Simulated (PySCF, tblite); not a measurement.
# C₃H₃NO, a complex of two parts: NMR shifts, interaction energy, infrared bands, spin-spin couplings and core binding energies, part 2 of 4

tblite 0.8.0 and PySCF 2.14.0. Atoms count from 0, parts from 1.

## 5. Counterpoise and decomposition: wB97M-D3(BJ)/def2-TZVPD

Job settings and geometry (Å):

```
{"job": {"kind": "inter", "xc": "wB97M-D3(BJ)", "basis": "def2-TZVPD", "pairs": false}, "charge": 0, "multiplicity": 1, "parts": [{"atoms": "0-5", "charge": 0, "multiplicity": 1}, {"atoms": "6-7", "charge": 0, "multiplicity": 1}]}
C     -0.445412     0.126178     0.209541
C      0.996850     0.053029     0.052271
N      2.144497    -0.004143    -0.073835
H     -0.943526    -0.531151    -0.516006
H     -0.731381    -0.185522     1.223125
H     -0.790816     1.156297     0.046793
C     -2.545695    -1.890763    -2.294832
O     -3.147121    -2.456361    -3.062871
```

With the program's defaults for keys left out, this is: wB97M-D3(BJ)/def2-TZVPD interaction energy, counterpoise and uncorrected, gas phase.

Log:

```text
part 1, own basis, geometry of the cluster
coarse grid: 22896 points
cycle   1  E = -132.7759905420  dE =  2.816e-01  |g| = 4.863e-01  |ddm| = 1.963e+00
cycle   2  E = -132.7149983851  dE =  6.099e-02  |g| = 7.841e-01  |ddm| = 1.243e+00
cycle   3  E = -132.8401459172  dE = -1.251e-01  |g| = 3.844e-02  |ddm| = 5.603e-01
cycle   4  E = -132.8405608514  dE = -4.149e-04  |g| = 9.211e-03  |ddm| = 8.792e-02
cycle   5  E = -132.8405885279  dE = -2.768e-05  |g| = 2.924e-03  |ddm| = 2.297e-02
cycle   6  E = -132.8405916146  dE = -3.087e-06  |g| = 7.173e-04  |ddm| = 8.843e-03
final grid: 49528 points
cycle   7  E = -132.8405748677  dE = -1.308e-07  |g| = 6.588e-04  |ddm| = 4.769e-03
cycle   8  E = -132.8405747840  dE =  8.367e-08  |g| = 9.937e-04  |ddm| = 8.736e-04
cycle   9  E = -132.8405749735  dE = -1.895e-07  |g| = 6.573e-05  |ddm| = 6.199e-04
cycle  10  E = -132.8405749748  dE = -1.326e-09  |g| = 3.346e-05  |ddm| = 1.362e-04
cycle  11  E = -132.8405749752  dE = -4.150e-10  |g| = 3.198e-06  |ddm| = 1.167e-04
converged SCF energy = -132.8405749752

part 2, own basis, geometry of the cluster
coarse grid: 10360 points
cycle   1  E = -113.3325099793  dE =  1.369e-01  |g| = 5.802e-01  |ddm| = 1.138e+00
cycle   2  E = -113.2508111820  dE =  8.170e-02  |g| = 9.358e-01  |ddm| = 6.564e-01
cycle   3  E = -113.3980222512  dE = -1.472e-01  |g| = 2.472e-02  |ddm| = 3.624e-01
cycle   4  E = -113.3981389250  dE = -1.167e-04  |g| = 7.067e-03  |ddm| = 2.349e-02
cycle   5  E = -113.3981514443  dE = -1.252e-05  |g| = 1.430e-03  |ddm| = 7.009e-03
cycle   6  E = -113.3981522020  dE = -7.577e-07  |g| = 2.681e-04  |ddm| = 2.482e-03
final grid: 22416 points
cycle   7  E = -113.3981402806  dE = -3.725e-08  |g| = 1.081e-04  |ddm| = 5.894e-04
cycle   8  E = -113.3981402833  dE = -2.787e-09  |g| = 7.618e-05  |ddm| = 1.845e-04
cycle   9  E = -113.3981402844  dE = -1.013e-09  |g| = 4.412e-05  |ddm| = 4.994e-05
cycle  10  E = -113.3981402847  dE = -3.336e-10  |g| = 6.804e-06  |ddm| = 2.793e-05
converged SCF energy = -113.3981402847

part 1, own basis, relaxed alone
coarse grid: 22896 points
cycle   1  E = -132.7760161756  dE =  2.822e-01  |g| = 4.863e-01  |ddm| = 1.964e+00
cycle   2  E = -132.7151210008  dE =  6.090e-02  |g| = 7.838e-01  |ddm| = 1.243e+00
cycle   3  E = -132.8401622352  dE = -1.250e-01  |g| = 3.841e-02  |ddm| = 5.604e-01
cycle   4  E = -132.8405766164  dE = -4.144e-04  |g| = 9.221e-03  |ddm| = 8.793e-02
cycle   5  E = -132.8406043135  dE = -2.770e-05  |g| = 2.923e-03  |ddm| = 2.298e-02
cycle   6  E = -132.8406073999  dE = -3.086e-06  |g| = 7.170e-04  |ddm| = 8.854e-03
final grid: 49528 points
cycle   7  E = -132.8405929281  dE = -1.320e-07  |g| = 6.571e-04  |ddm| = 5.070e-03
cycle   8  E = -132.8405928451  dE =  8.301e-08  |g| = 9.910e-04  |ddm| = 9.087e-04
cycle   9  E = -132.8405930334  dE = -1.883e-07  |g| = 6.586e-05  |ddm| = 6.176e-04
cycle  10  E = -132.8405930348  dE = -1.321e-09  |g| = 3.355e-05  |ddm| = 1.329e-04
cycle  11  E = -132.8405930352  dE = -4.145e-10  |g| = 3.153e-06  |ddm| = 1.139e-04
converged SCF energy = -132.8405930352

part 2, own basis, relaxed alone
coarse grid: 10360 points
cycle   1  E = -113.3321783566  dE =  1.347e-01  |g| = 5.813e-01  |ddm| = 1.137e+00
cycle   2  E = -113.2495484540  dE =  8.263e-02  |g| = 9.394e-01  |ddm| = 6.580e-01
cycle   3  E = -113.3980032201  dE = -1.485e-01  |g| = 2.487e-02  |ddm| = 3.636e-01
cycle   4  E = -113.3981208449  dE = -1.176e-04  |g| = 7.117e-03  |ddm| = 2.356e-02
cycle   5  E = -113.3981335060  dE = -1.266e-05  |g| = 1.438e-03  |ddm| = 7.035e-03
cycle   6  E = -113.3981342708  dE = -7.648e-07  |g| = 2.689e-04  |ddm| = 2.490e-03
final grid: 22416 points
cycle   7  E = -113.3981221482  dE = -3.663e-08  |g| = 1.095e-04  |ddm| = 5.767e-04
cycle   8  E = -113.3981221508  dE = -2.681e-09  |g| = 8.202e-05  |ddm| = 1.857e-04
cycle   9  E = -113.3981221520  dE = -1.182e-09  |g| = 4.361e-05  |ddm| = 5.121e-05
cycle  10  E = -113.3981221523  dE = -3.289e-10  |g| = 6.912e-06  |ddm| = 2.840e-05
converged SCF energy = -113.3981221523

cluster
final grid: 71944 points
cycle   1  E = -246.2393456766  dE = -5.411e-04  |g| = 1.259e-02  |ddm| = 1.666e+00
cycle   2  E = -246.2393531520  dE = -7.475e-06  |g| = 1.629e-02  |ddm| = 3.465e-01
cycle   3  E = -246.2393972459  dE = -4.409e-05  |g| = 1.632e-03  |ddm| = 2.942e-02
cycle   4  E = -246.2393987672  dE = -1.521e-06  |g| = 3.476e-04  |ddm| = 5.034e-02
cycle   5  E = -246.2393988059  dE = -3.878e-08  |g| = 9.802e-05  |ddm| = 7.777e-04
cycle   6  E = -246.2393988096  dE = -3.698e-09  |g| = 3.281e-05  |ddm| = 1.603e-03
cycle   7  E = -246.2393988100  dE = -3.204e-10  |g| = 2.126e-05  |ddm| = 4.440e-04
converged SCF energy = -246.2393988100

part 1 in the basis of the cluster
final grid: 71944 points
cycle   1  E = -132.8405901847  dE = -1.578e-05  |g| = 6.490e-04  |ddm| = 8.127e-01
cycle   2  E = -132.8405904322  dE = -2.475e-07  |g| = 9.563e-05  |ddm| = 1.213e-01
cycle   3  E = -132.8405904389  dE = -6.695e-09  |g| = 9.104e-06  |ddm| = 1.899e-02
cycle   4  E = -132.8405904389  dE = -3.556e-11  |g| = 8.428e-06  |ddm| = 1.510e-04
converged SCF energy = -132.8405904389

part 2 in the basis of the cluster
final grid: 71944 points
cycle   1  E = -113.3981905052  dE = -5.025e-05  |g| = 9.679e-04  |ddm| = 7.716e-01
cycle   2  E = -113.3981909312  dE = -4.259e-07  |g| = 1.398e-04  |ddm| = 9.441e-02
cycle   3  E = -113.3981909454  dE = -1.426e-08  |g| = 1.811e-05  |ddm| = 1.345e-02
cycle   4  E = -113.3981909456  dE = -1.947e-10  |g| = 1.920e-05  |ddm| = 4.610e-04
converged SCF energy = -113.3981909456

Interaction energy (kcal/mol)
  counterpoise       -0.847
  uncorrected        -0.889
  dispersion part    -0.460
  deformation         0.000
  binding            -0.847

Decomposition of the uncorrected value (kcal/mol)
  electrostatic      -1.120
  Pauli               1.064
  orbital            -0.373
  dispersion         -0.460

Charge of each part in the cluster: -0.004 0.004
```

Wall time 50 s (1 thread of Arm Neoverse V1, shared host); peak memory 0.65 GiB.

Contacts at this geometry (a selection, picked against the atoms' radii; other short pairs can be missing):

| atoms | distance (Å) | kind (by distance and angle) | angle (°) |
| --- | --- | --- | --- |
| H3···C6 | 2.75 | inside the van der Waals sum | – |

The decomposition goes in steps from the parts' own densities: electrostatics between them unchanged, then the rise on making their orbitals orthogonal (called Pauli here; it holds the exchange-correlation between the parts too, so it can be small or negative at long range), then orbital relaxation, then the dispersion term. Charges of the parts share the cluster's density out in proportion to the parts' own densities.

The SCF energies in the log hold no dispersion term; the tabulated energies do.

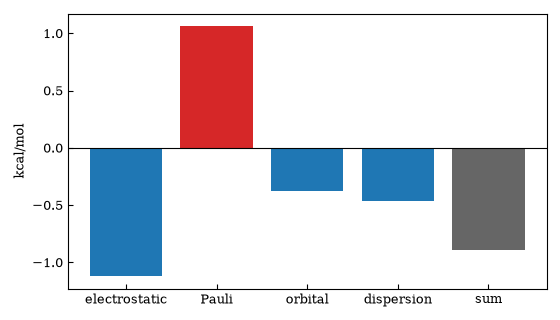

The terms of the uncorrected interaction energy.

The parts:

| part | SMILES | deformation (kcal/mol) | HOMO alone (eV) | charge in the cluster (e) |
| --- | --- | --- | --- | --- |
| 1 | CC#N | 0.01 | -11.87 | -0.004 |
| 2 | [C-]#[O+] | -0.01 | -13.37 | 0.004 |

A deformation below zero shows that the part was relaxed at another level.

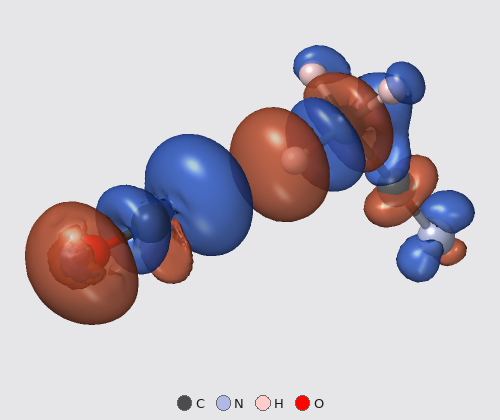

Density of the cluster less that of its parts, at ±0.001 e/Å³ (gain blue, loss red).

## 6. Interaction energy: PBE0-D3(BJ)/def2-TZVPD

Job settings and geometry (Å):

```
{"job": {"kind": "inter", "xc": "PBE0", "basis": "def2-TZVPD", "disp": "d3bj"}, "charge": 0, "multiplicity": 1, "parts": [{"atoms": "0-5", "charge": 0, "multiplicity": 1}, {"atoms": "6-7", "charge": 0, "multiplicity": 1}]}
C     -0.445412     0.126178     0.209541
C      0.996850     0.053029     0.052271
N      2.144497    -0.004143    -0.073835
H     -0.943526    -0.531151    -0.516006
H     -0.731381    -0.185522     1.223125
H     -0.790816     1.156297     0.046793
C     -2.545695    -1.890763    -2.294832
O     -3.147121    -2.456361    -3.062871
```

With the program's defaults for keys left out, this is: PBE0-D3(BJ)/def2-TZVPD interaction energy, counterpoise and uncorrected, gas phase.

Log:

```text
part 1, own basis, geometry of the cluster
coarse grid: 5096 points
cycle   1  E = -132.6061096410  dE =  2.210e-01  |g| = 4.079e-01  |ddm| = 2.034e+00
cycle   2  E = -132.4641206816  dE =  1.420e-01  |g| = 9.067e-01  |ddm| = 1.199e+00
cycle   3  E = -132.6469202502  dE = -1.828e-01  |g| = 7.689e-02  |ddm| = 6.450e-01
cycle   4  E = -132.6482130583  dE = -1.293e-03  |g| = 2.713e-02  |ddm| = 8.694e-02
cycle   5  E = -132.6483848325  dE = -1.718e-04  |g| = 3.396e-03  |ddm| = 2.456e-02
cycle   6  E = -132.6483873252  dE = -2.493e-06  |g| = 1.082e-03  |ddm| = 3.767e-03
final grid: 49528 points
cycle   7  E = -132.6415516385  dE = -2.226e-05  |g| = 4.783e-03  |ddm| = 9.559e-02
cycle   8  E = -132.6415516973  dE = -5.881e-08  |g| = 4.716e-03  |ddm| = 7.444e-03
cycle   9  E = -132.6415568820  dE = -5.185e-06  |g| = 3.825e-04  |ddm| = 3.228e-03
cycle  10  E = -132.6415568872  dE = -5.132e-09  |g| = 3.606e-04  |ddm| = 4.851e-04
cycle  11  E = -132.6415569135  dE = -2.634e-08  |g| = 6.790e-05  |ddm| = 2.274e-04
cycle  12  E = -132.6415569146  dE = -1.052e-09  |g| = 6.555e-06  |ddm| = 5.946e-05
cycle  13  E = -132.6415569146  dE = -1.103e-11  |g| = 7.029e-07  |ddm| = 9.920e-06
converged SCF energy = -132.6415569146

part 2, own basis, geometry of the cluster
coarse grid: 2176 points
cycle   1  E = -113.1775910257  dE =  1.988e-01  |g| = 5.463e-01  |ddm| = 1.157e+00
cycle   2  E = -112.9263580258  dE =  2.512e-01  |g| = 1.297e+00  |ddm| = 7.417e-01
cycle   3  E = -113.2310466165  dE = -3.047e-01  |g| = 2.397e-02  |ddm| = 5.139e-01
cycle   4  E = -113.2311767242  dE = -1.301e-04  |g| = 9.105e-03  |ddm| = 2.767e-02
cycle   5  E = -113.2311953651  dE = -1.864e-05  |g| = 1.497e-03  |ddm| = 6.424e-03
cycle   6  E = -113.2311957401  dE = -3.750e-07  |g| = 1.829e-04  |ddm| = 6.505e-04
final grid: 22416 points
cycle   7  E = -113.2312110484  dE =  3.773e-06  |g| = 1.033e-02  |ddm| = 2.045e-02
cycle   8  E = -113.2311407509  dE =  7.030e-05  |g| = 2.243e-02  |ddm| = 1.255e-02
cycle   9  E = -113.2312292660  dE = -8.852e-05  |g| = 2.460e-04  |ddm| = 8.907e-03
cycle  10  E = -113.2312292773  dE = -1.133e-08  |g| = 1.319e-05  |ddm| = 1.253e-04
cycle  11  E = -113.2312292774  dE = -2.359e-11  |g| = 4.773e-06  |ddm| = 1.078e-05
converged SCF energy = -113.2312292774

part 1, own basis, relaxed alone
coarse grid: 5096 points
cycle   1  E = -132.6062667499  dE =  2.215e-01  |g| = 4.080e-01  |ddm| = 2.042e+00
cycle   2  E = -132.4644467233  dE =  1.418e-01  |g| = 9.064e-01  |ddm| = 1.198e+00
cycle   3  E = -132.6470905128  dE = -1.826e-01  |g| = 7.693e-02  |ddm| = 6.438e-01
cycle   4  E = -132.6483849001  dE = -1.294e-03  |g| = 2.711e-02  |ddm| = 8.659e-02
cycle   5  E = -132.6485563831  dE = -1.715e-04  |g| = 3.396e-03  |ddm| = 2.444e-02
cycle   6  E = -132.6485588751  dE = -2.492e-06  |g| = 1.081e-03  |ddm| = 3.772e-03
final grid: 49528 points
cycle   7  E = -132.6415641466  dE = -2.211e-05  |g| = 4.794e-03  |ddm| = 9.095e-02
cycle   8  E = -132.6415642368  dE = -9.025e-08  |g| = 4.712e-03  |ddm| = 7.072e-03
cycle   9  E = -132.6415694154  dE = -5.179e-06  |g| = 3.661e-04  |ddm| = 3.252e-03
cycle  10  E = -132.6415694200  dE = -4.596e-09  |g| = 3.481e-04  |ddm| = 4.716e-04
cycle  11  E = -132.6415694444  dE = -2.439e-08  |g| = 7.054e-05  |ddm| = 2.217e-04
cycle  12  E = -132.6415694455  dE = -1.132e-09  |g| = 6.617e-06  |ddm| = 5.892e-05
cycle  13  E = -132.6415694455  dE = -1.029e-11  |g| = 7.131e-07  |ddm| = 1.065e-05
converged SCF energy = -132.6415694455

part 2, own basis, relaxed alone
coarse grid: 2176 points
cycle   1  E = -113.1773638060  dE =  1.969e-01  |g| = 5.471e-01  |ddm| = 1.156e+00
cycle   2  E = -112.9235267486  dE =  2.538e-01  |g| = 1.303e+00  |ddm| = 7.442e-01
cycle   3  E = -113.2310566550  dE = -3.075e-01  |g| = 2.380e-02  |ddm| = 5.160e-01
cycle   4  E = -113.2311846831  dE = -1.280e-04  |g| = 9.081e-03  |ddm| = 2.765e-02
cycle   5  E = -113.2312032231  dE = -1.854e-05  |g| = 1.495e-03  |ddm| = 6.407e-03
cycle   6  E = -113.2312035977  dE = -3.746e-07  |g| = 1.845e-04  |ddm| = 6.527e-04
final grid: 22416 points
cycle   7  E = -113.2311882940  dE =  3.468e-06  |g| = 1.040e-02  |ddm| = 1.932e-02
cycle   8  E = -113.2311165655  dE =  7.173e-05  |g| = 2.264e-02  |ddm| = 1.266e-02
cycle   9  E = -113.2312067919  dE = -9.023e-05  |g| = 2.393e-04  |ddm| = 8.987e-03
cycle  10  E = -113.2312068027  dE = -1.078e-08  |g| = 1.353e-05  |ddm| = 1.178e-04
cycle  11  E = -113.2312068027  dE = -2.399e-11  |g| = 5.075e-06  |ddm| = 1.064e-05
converged SCF energy = -113.2312068027

cluster
final grid: 71944 points
cycle   1  E = -245.8738674753  dE = -6.411e-04  |g| = 1.790e-02  |ddm| = 9.813e-01
cycle   2  E = -245.8736508636  dE =  2.166e-04  |g| = 3.981e-02  |ddm| = 1.015e-01
cycle   3  E = -245.8739331851  dE = -2.823e-04  |g| = 1.198e-03  |ddm| = 1.692e-02
cycle   4  E = -245.8739333350  dE = -1.499e-07  |g| = 9.623e-04  |ddm| = 4.726e-03
cycle   5  E = -245.8739334710  dE = -1.360e-07  |g| = 5.523e-04  |ddm| = 1.594e-03
cycle   6  E = -245.8739335344  dE = -6.343e-08  |g| = 7.697e-05  |ddm| = 8.269e-04
cycle   7  E = -245.8739335356  dE = -1.257e-09  |g| = 1.839e-05  |ddm| = 1.422e-04
cycle   8  E = -245.8739335357  dE = -8.015e-11  |g| = 2.282e-06  |ddm| = 2.366e-05
converged SCF energy = -245.8739335357

part 1 in the basis of the cluster
final grid: 71944 points
cycle   1  E = -132.6415695785  dE = -1.301e-05  |g| = 1.690e-04  |ddm| = 5.635e-01
cycle   2  E = -132.6415695936  dE = -1.511e-08  |g| = 1.907e-05  |ddm| = 2.197e-02
cycle   3  E = -132.6415695937  dE = -5.122e-11  |g| = 1.663e-05  |ddm| = 9.879e-04
converged SCF energy = -132.6415695937

part 2 in the basis of the cluster
final grid: 71944 points
cycle   1  E = -113.2312908471  dE = -6.153e-05  |g| = 3.293e-04  |ddm| = 5.449e-01
cycle   2  E = -113.2312908662  dE = -1.917e-08  |g| = 7.652e-05  |ddm| = 7.413e-03
cycle   3  E = -113.2312908644  dE =  1.837e-09  |g| = 1.281e-04  |ddm| = 2.640e-04
cycle   4  E = -113.2312908674  dE = -2.962e-09  |g| = 1.293e-05  |ddm| = 5.895e-05
cycle   5  E = -113.2312908674  dE = -2.791e-11  |g| = 1.151e-06  |ddm| = 1.249e-05
converged SCF energy = -113.2312908674

Interaction energy (kcal/mol)
  counterpoise       -1.072
  uncorrected        -1.119
  dispersion part    -0.399
  deformation        -0.006
  binding            -1.078

Decomposition of the uncorrected value (kcal/mol)
  electrostatic      -1.140
  Pauli               0.864
  orbital            -0.444
  dispersion         -0.399

Charge of each part in the cluster: -0.005 0.005
```

Wall time 22 s (1 thread of Arm Neoverse V1, shared host); peak memory 0.65 GiB.

Counterpoise interaction energy: -1.07 kcal/mol.

(Continued in part 3 of 4.)
